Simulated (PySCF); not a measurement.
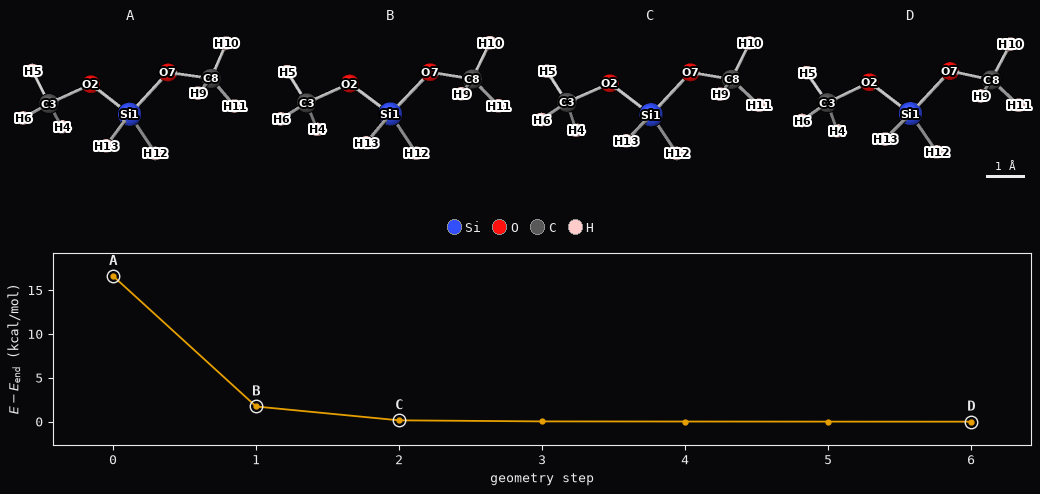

Frames of a relaxation of C$_{2}$H$_{8}$O$_{2}$Si, marked on the history of the run. Style: ball-and-stick. Shown at a tilt.

The start comes from GFN2-xTB. Its atoms were then displaced at random by about 0.03 Å.

Theory: PySCF 2.14.0, density-fitted response routines, PBE0-D3(BJ)/def2-SVP geometry optimisation, gas phase. 

Question: What happens along the run?

Answer: The energy falls by 16.6 kcal/mol in 6 geometry steps. The largest move after the best rigid fit is that of H13, 0.18 Å. By element the largest moves are H 0.18 Å, O 0.11 Å, Si 0.09 Å, C 0.06 Å. Among the contacts that change: C3–H4 1.017 → 1.106 Å, Si1–O7 1.583 → 1.649 Å, Si1–O2 1.588 → 1.650 Å, C8–H10 1.040 → 1.100 Å. Among the angles between lasting bonds that change: H4–C3–H6 117.6° → 108.0°, O7–Si1–H13 119.4° → 110.9°, H10–C8–H11 116.0° → 107.8°. Cost: 30 s on 1 thread of Arm Neoverse V1, with other jobs on the host. From step 0 to 1: H4 moves most (0.17 Å), energy −14.9 kcal/mol. From step 1 to 2: H13 moves most (0.05 Å), energy −1.58 kcal/mol. From step 2 to 6: H13 moves most (0.06 Å), energy −0.15 kcal/mol.

```csv
step,"E − E(0), kcal/mol"
0,0.00
1,-14.89
2,-16.47
3,-16.59
4,-16.60
5,-16.61
6,-16.62
```
